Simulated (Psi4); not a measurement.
**CaBr: frequency calculation (part 1 of 4)**

- system: CaBr, multiplicity 2, SMILES [Ca][Br]
- method: PBE/6-31G, UKS, dispersion D3(BJ) (Psi4 1.11)

The geometry was optimised with PBE/6-31G.

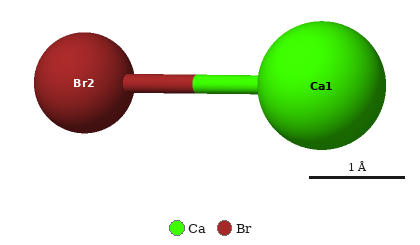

Fig. 1: The structure (ball-and-stick view, seen at a tilt; atoms are numbered from 1 in the order of the input). Sticks mark near contacts. Bond lengths as drawn: Br–Ca 2.87 Å.

The input (brca.in)
```
memory 1600 MB

molecule m {
  0 2
  Ca     0.000000     0.000000    -0.166351
  Br     0.000000     0.000000     2.707780
  units angstrom
}

set {
  basis 6-31G
  reference uks
  t 400.0
  rotational_symmetry_number 1
  df_basis_scf def2-universal-jkfit
}

e, wfn = freq("pbe-d3bj", return_wfn=True)
```

Command:
```bash
psi4 -i brca.in -o brca.out -n 1
```

Output
```
Psi4 1.11 release

         ----------------------------------------------------------
                                   FINDIF
         ----------------------------------------------------------

  Using finite-differences of gradients to determine vibrational frequencies and
  normal modes. Resulting frequencies are only valid at stationary points.
    Generating geometries for use with 3-point formula.
    Displacement size will be 5.00e-03.
    Number of atoms is 2.
    Number of irreps is 4.
    Number of SALCs is 3.
    Translations projected? 1. Rotations projected? 0.
    Index of SALCs per irrep:
      1 :  0
      2 :
      3 :  1
      4 :  2
    Number of SALCs per irrep:
      Irrep 1: 1
      Irrep 2: 0
      Irrep 3: 1
      Irrep 4: 1
    Number of geometries (including reference) is 5.
    Number of displacements per irrep:
      Irrep 1: 2
      Irrep 2: 0
      Irrep 3: 1
      Irrep 4: 1
 5 displacements needed ...

  //>>>>>>>>>>>>>>>>>>>>>>>>>>>>>>>>>>>//
  //    FiniteDifference Computations  //
  //<<<<<<<<<<<<<<<<<<<<<<<<<<<<<<<<<<<//

    -----------------------------------------------------------------------
                               Psi4 1.11 release

    h
    h
    h

    -----------------------------------------------------------------------

    Memory:     1.5 GiB
    Threads:    1
                ecpint, einsums, f̶o̶r̶t̶e̶, gauxc, gcp, g̶d̶m̶a̶, geometric, g̶p̶u̶_̶d̶f̶c̶c̶,
                i̶n̶t̶e̶g̶r̶a̶t̶o̶r̶x̶x̶, i̶p̶i̶, libefp, m̶d̶i̶, m̶p̶2̶d̶, m̶r̶c̶c̶, ooo,
                o̶p̶e̶n̶f̶e̶r̶m̶i̶o̶n̶p̶s̶i̶4̶, pcmsolver, p̶s̶i̶4̶f̶o̶c̶k̶c̶i̶, p̶s̶i̶x̶a̶s̶,
                p̶y̶e̶i̶n̶s̶u̶m̶s̶, r̶e̶s̶p̶, s̶i̶m̶i̶n̶t̶, s̶n̶s̶m̶p̶2̶,
                v̶2̶r̶d̶m̶_̶c̶a̶s̶s̶c̶f̶

gradient() will perform analytic gradient computation.

   => Loading Basis Set <=

    Name: 6-31G
    Role: ORBITAL
    Keyword: BASIS

   => PBE-D3(BJ): Empirical Dispersion <=

        s6 =       1.000000
        s8 =       0.787500
        a1 =       0.428900
        a2 =       4.440700

         ---------------------------------------------------------
                                   SCF
                              UKS Reference
                        1 Threads,   1525 MiB Core
         ---------------------------------------------------------

  ==> Geometry <==

    Molecular point group: c2v
    Full point group: C_inf_v

    Geometry (in Bohr), charge = 0, multiplicity = 2:

       Center              X                  Y                   Z               Mass
    ------------   -----------------  -----------------  -----------------  -----------------
         CA           0.000000000000     0.000000000000    -3.605547042204    39.962590863000
         BR           0.000000000000     0.000000000000     1.825773396485    78.918337600000

  Running in c2v symmetry.

  Rotational constants: A = ************  B =      0.07692  C =      0.07692 [cm^-1]
  Rotational constants: A = ************  B =   2306.13488  C =   2306.13488 [MHz]
  Nuclear repulsion =  128.882102962251878

  Charge       = 0
  Multiplicity = 2
  Electrons    = 55
  Nalpha       = 28
  Nbeta        = 27

  ==> Algorithm <==

  SCF Algorithm Type is DF.
  DIIS enabled.
  MOM disabled.
  Fractional occupation disabled.
  Guess Type is SAD.
  Energy threshold   = 1.00e-08
  Density threshold  = 1.00e-08
  Integral threshold = 1.00e-12

  ==> Primary Basis <==

  Basis Set: 6-31G
    Blend: 6-31G
    Number of shells: 20
    Number of basis functions: 46
    Number of Cartesian functions: 46
    Spherical Harmonics?: false
    Max angular momentum: 2

  ==> DFT Potential <==

   => LibXC <=

    Version 7.1.2

   => Composite Functional: PBE-D3BJ2B <=

    PBE GGA Exchange-Correlation Functional

    Deriv               =              1
    GGA                 =           TRUE
    Meta                =          FALSE

    Exchange Hybrid     =          FALSE
    MP2 Hybrid          =          FALSE

   => Exchange Functionals <=

    1.0000     XC_GGA_X_PBE

   => Correlation Functionals <=

    1.0000     XC_GGA_C_PBE

   => LibXC Density Thresholds  <==

    XC_GGA_C_PBE:  1.00E-12
    XC_GGA_X_PBE:  1.00E-15

   => Molecular Quadrature <=

    Radial Scheme          =       TREUTLER
    Pruning Scheme         =           NONE
    Nuclear Scheme         =       TREUTLER

    Blocking Scheme        =         OCTREE
    BS radius alpha        =              1
    Pruning alpha          =              1
    Radial Points          =             75
    Spherical Points       =            302
    Total Points           =          43421
    Total Blocks           =            438
    Max Points             =            256
    Max Functions          =             45
    Weights Tolerance      =       1.00E-15

   => Loading Basis Set <=

    Name: DEF2-UNIVERSAL-JKFIT
    Role: JKFIT
    Keyword: DF_BASIS_SCF

  ==> Integral Setup <==

  DFHelper Memory: AOs need 0.012 GiB; user supplied 1.081 GiB.
  SCF_SUBTYPE=INCORE selected. In-core MEM_DF algorithm will be used.
  Using in-core AOs.

  ==> MemDFJK: Density-Fitted J/K Matrices <==

    J tasked:                   Yes
    K tasked:                    No
    wK tasked:                   No
    Memory [MiB]:              1107
    Algorithm:                 Core
    Schwarz Cutoff:           1E-12
    Mask sparsity (%):       9.7353
    Fitting Condition:        1E-10

   => Auxiliary Basis Set <=

  Basis Set: DEF2-UNIVERSAL-JKFIT
    Blend: DEF2-UNIVERSAL-JKFIT
    Number of shells: 104
    Number of basis functions: 574
    Number of Cartesian functions: 574
    Spherical Harmonics?: false
    Max angular momentum: 5

  Cached 100.0% of DFT collocation blocks in 0.037 [GiB].

  Minimum eigenvalue in the overlap matrix is 1.1334841739E-03.
  Reciprocal condition number of the overlap matrix is 2.6189467452E-04.
    Using symmetric orthogonalization.

  ==> Pre-Iterations <==

  SCF Guess: Superposition of Atomic Densities via on-the-fly atomic UHF (no occupation information).

   -------------------------
    Irrep   Nso     Nmo
   -------------------------
     A1        24      24
     A2         2       2
     B1        10      10
     B2        10      10
   -------------------------
    Total      46      46
   -------------------------

  ==> Iterations <==

                           Total Energy        Delta E     RMS |[F,P]|

   @DF-UKS iter SAD: -3248.94117552821581   -3.24894e+03   0.00000e+00
   @DF-UKS iter   1: -3250.27443621761768   -1.33326e+00   6.20529e-02 ADIIS/DIIS
   @DF-UKS iter   2: -3246.15589331430510    4.11854e+00   8.80035e-02 ADIIS/DIIS
   @DF-UKS iter   3: -3250.65152612346537   -4.49563e+00   3.44028e-02 ADIIS/DIIS
   @DF-UKS iter   4: -3250.74082058765180   -8.92945e-02   5.57760e-03 ADIIS/DIIS
   @DF-UKS iter   5: -3250.74998239778688   -9.16181e-03   5.66790e-04 ADIIS/DIIS
   @DF-UKS iter   6: -3250.75014732827049   -1.64930e-04   3.58724e-05 DIIS
   @DF-UKS iter   7: -3250.75014819655507   -8.68285e-07   3.16818e-06 DIIS
   @DF-UKS iter   8: -3250.75014820399065   -7.43557e-09   3.90436e-07 DIIS
   @DF-UKS iter   9: -3250.75014820408342   -9.27685e-11   3.30640e-08 DIIS
   @DF-UKS iter  10: -3250.75014820408751   -4.09273e-12   2.76200e-09 DIIS
  Energy and wave function converged.

  ==> Post-Iterations <==

   Electrons on quadrature grid:
      Nalpha   =   27.9999910799 ; deviation = -8.920e-06
      Nbeta    =   26.9999911784 ; deviation = -8.822e-06
      Ntotal   =   54.9999822583 ; deviation = -1.774e-05

   @Spin Contamination Metric:   6.768022098E-04
   @S^2 Expected:                7.500000000E-01
   @S^2 Observed:                7.506768022E-01
   @S   Expected:                5.000000000E-01
   @S   Observed:                5.000000000E-01

    Orbital Energies [Eh]
    ---------------------

    Alpha Occupied:

       1A1  -480.876614     2A1  -144.403375     3A1   -61.686936
       4A1   -55.604095     1B1   -55.602806     1B2   -55.602806
       5A1   -15.160967     2B2   -12.361446     2B1   -12.361446
       6A1   -12.360494     7A1    -8.296758     8A1    -6.169283
       3B2    -6.164548     3B1    -6.164548     9A1    -2.345902
       4B2    -2.344548     4B1    -2.344548     1A2    -2.340986
      10A1    -2.340939    11A1    -1.782334     5B1    -1.097984
       5B2    -1.097984    12A1    -1.094107    13A1    -0.624390
      14A1    -0.241260     6B2    -0.207801     6B1    -0.207801
      15A1    -0.162265

    Alpha Virtual:

       7B2    -0.069462     7B1    -0.069462    16A1    -0.033028
      17A1     0.022753     8B1     0.071269     8B2     0.071269
      18A1     0.111694    19A1     0.316972     9B2     0.351875
       9B1     0.351875    20A1     0.409052    21A1     3.352189
      10B2     3.814513    10B1     3.814513    22A1     3.815781
       2A2     3.820473    23A1     3.820481    24A1    67.602327

    Beta Occupied:

       1A1  -480.876439     2A1  -144.402666     3A1   -61.686835
       4A1   -55.603723     1B1   -55.602736     1B2   -55.602736
       5A1   -15.160232     2B2   -12.360772     2B1   -12.360772
       6A1   -12.359535     7A1    -8.296502     8A1    -6.168702
       3B2    -6.164415     3B1    -6.164415     9A1    -2.345313
       4B2    -2.344089     4B1    -2.344089     1A2    -2.340910
      10A1    -2.340863    11A1    -1.779395     5B1    -1.094547
       5B2    -1.094547    12A1    -1.090376    13A1    -0.622188
      14A1    -0.236306     6B2    -0.206768     6B1    -0.206768

    Beta Virtual:

      15A1    -0.130587     7B2    -0.044582     7B1    -0.044582
      16A1    -0.012300    17A1     0.047090     8B1     0.090252
       8B2     0.090252    18A1     0.127201    19A1     0.321043
       9B2     0.353370     9B1     0.353370    20A1     0.414378
      21A1     3.353739    10B2     3.815883    10B1     3.815883
      22A1     3.817530     2A2     3.820690    23A1     3.820698
      24A1    67.603300

    Final Occupation by Irrep:
             A1    A2    B1    B2
    DOCC [    14,    1,    6,    6 ]
    SOCC [     1,    0,    0,    0 ]
    NA   [    15,    1,    6,    6 ]
    NB   [    14,    1,    6,    6 ]

  @DF-UKS Final Energy: -3250.75014820408751

   => Energetics <=

    Nuclear Repulsion Energy =            128.8821029622518779
    One-Electron Energy =               -4768.5573275106171423
    Two-Electron Energy =                1515.7518751255611278
    DFT Exchange-Correlation Energy =    -126.8249773884640206
    Empirical Dispersion Energy =          -0.0018213928195686
    VV10 Nonlocal Energy =                  0.0000000000000000
    Total Energy =                      -3250.7501482040875089

  UHF NO Occupations:
  HONO-2 :    6 B2 1.9998527
  HONO-1 :    6 B1 1.9998527
  HONO-0 :   15 A1 1.0000000
  LUNO+0 :    7 B1 0.0001473
  LUNO+1 :    7 B2 0.0001473
  LUNO+2 :   16 A1 0.0000396
  LUNO+3 :   17 A1 0.0000016

Computation Completed

Properties will be evaluated at   0.000000,   0.000000,   0.000000 [a0]

Properties computed using the SCF density matrix

 Multipole Moments:

 ------------------------------------------------------------------------------------
     Multipole            Electronic (a.u.)      Nuclear  (a.u.)        Total (a.u.)
 ------------------------------------------------------------------------------------

 L = 1.  Multiply by 2.5417464519 to convert [e a0] to [Debye]
 Dipole X            :          0.0000000            0.0000000            0.0000000
 Dipole Y            :          0.0000000            0.0000000            0.0000000
 Dipole Z            :          5.6319472           -8.2088720           -2.5769248
 Magnitude           :                                                    2.5769248

 ------------------------------------------------------------------------------------

	total time  =          3 seconds =       0.05 minutes

         ------------------------------------------------------------
                                   SCF GRAD
         ------------------------------------------------------------

  ==> Geometry <==

    Molecular point group: c2v
    Full point group: C_inf_v

    Geometry (in Bohr), charge = 0, multiplicity = 2:

       Center              X                  Y                   Z               Mass
    ------------   -----------------  -----------------  -----------------  -----------------
         CA           0.000000000000     0.000000000000    -3.605547042204    39.962590863000
         BR           0.000000000000     0.000000000000     1.825773396485    78.918337600000

  Nuclear repulsion =  128.882102962251878

  ==> Basis Set <==

  Basis Set: 6-31G
    Blend: 6-31G
    Number of shells: 20
    Number of basis functions: 46
    Number of Cartesian functions: 46
    Spherical Harmonics?: false
    Max angular momentum: 2

  ==> DFJKGrad: Density-Fitted SCF Gradients <==

    Gradient:                    1
    J tasked:                  Yes
    K tasked:                   No
    wK tasked:                  No
    Integrals threads:           1
    Memory [MiB]:             1144
    Schwarz Cutoff:          1E-12
    Fitting Condition:       1E-10

   => Auxiliary Basis Set <=

  Basis Set: DEF2-UNIVERSAL-JKFIT
    Blend: DEF2-UNIVERSAL-JKFIT
    Number of shells: 104
    Number of basis functions: 574
    Number of Cartesian functions: 574
    Spherical Harmonics?: false
    Max angular momentum: 5

   => Molecular Quadrature <=

    Radial Scheme          =       TREUTLER
    Pruning Scheme         =           NONE
    Nuclear Scheme         =       TREUTLER

    Blocking Scheme        =         OCTREE
    BS radius alpha        =              1
    Pruning alpha          =              1
    Radial Points          =             75
    Spherical Points       =            302
    Total Points           =          43421
    Total Blocks           =            438
    Max Points             =            256
    Max Functions          =             45
    Weights Tolerance      =       1.00E-15

  -Total Gradient:
     Atom            X                  Y                   Z
    ------   -----------------  -----------------  -----------------
       1        0.000000000000     0.000000000000    -0.000132878041
       2        0.000000000000     0.000000000000    -0.000142414789

	total time  =          1 seconds =       0.02 minutes

    Psi4 run time: 0:00:03.32

    -----------------------------------------------------------------------
                               Psi4 1.11 release

    h
    h
    h

    -----------------------------------------------------------------------

    Memory:     1.5 GiB
    Threads:    1
                ecpint, einsums, f̶o̶r̶t̶e̶, gauxc, gcp, g̶d̶m̶a̶, geometric, g̶p̶u̶_̶d̶f̶c̶c̶,
                i̶n̶t̶e̶g̶r̶a̶t̶o̶r̶x̶x̶, i̶p̶i̶, libefp, m̶d̶i̶, m̶p̶2̶d̶, m̶r̶c̶c̶, ooo,
                o̶p̶e̶n̶f̶e̶r̶m̶i̶o̶n̶p̶s̶i̶4̶, pcmsolver, p̶s̶i̶4̶f̶o̶c̶k̶c̶i̶, p̶s̶i̶x̶a̶s̶,
                p̶y̶e̶i̶n̶s̶u̶m̶s̶, r̶e̶s̶p̶, s̶i̶m̶i̶n̶t̶, s̶n̶s̶m̶p̶2̶,
                v̶2̶r̶d̶m̶_̶c̶a̶s̶s̶c̶f̶

gradient() will perform analytic gradient computation.

  ==> Geometry <==

    Molecular point group: c2v
    Full point group: C_inf_v

    Geometry (in Bohr), charge = 0, multiplicity = 2:

       Center              X                  Y                   Z               Mass
    ------------   -----------------  -----------------  -----------------  -----------------
         CA           0.000000000000     0.000000000000    -3.606191472658    39.962590863000
         BR           0.000000000000     0.000000000000     1.826099722550    78.918337600000

  Running in c2v symmetry.

  Rotational constants: A = ************  B =      0.07690  C =      0.07690 [cm^-1]
  Rotational constants: A = ************  B =   2305.31074  C =   2305.31074 [MHz]
  Nuclear repulsion =  128.859071586132586

  Charge       = 0
  Multiplicity = 2
  Electrons    = 55
  Nalpha       = 28
  Nbeta        = 27

   => Molecular Quadrature <=

    Radial Scheme          =       TREUTLER
    Pruning Scheme         =           NONE
    Nuclear Scheme         =       TREUTLER
```

Time and hardware: the Psi4 run behind this (2 atoms in its input) took 18 s (wall time) on one thread of Intel Xeon Platinum 8259CL (Skylake/Cascade Lake). The host was shared, so the time is rough.
